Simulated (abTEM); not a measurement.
# Rocking curve of the 100 reflection of NiSe

NiSe, hexagonal, space group P6₃/mmc (No. 194), with a = 3.729 Å and c = 5.187 Å. A beam of 200 keV electrons is tilted in steps through the Bragg condition of 100 (1.0 on the axis, a tilt of 3.88 mrad), in a multislice simulation (abTEM) with the atoms at rest. It is also turned 46 mrad off the zone axis [001], so that at the Bragg condition 68 % or more of the intensity stays in the row of reflections through the direct beam and 100.

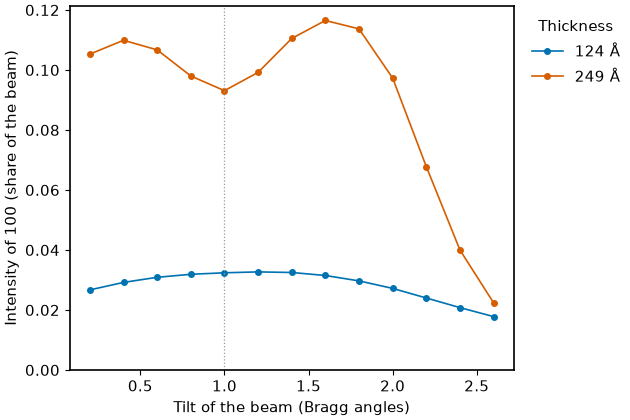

Behind 124 Å the curve is a single broad hump of 3.3 %. Behind 249 Å the highest value shown is 12 %, at 1.6 Bragg angles.

Cost of the run (abTEM, rocking curves, NiSe): 39 s of wall time on 1 thread of Arm Neoverse N1, shared host.
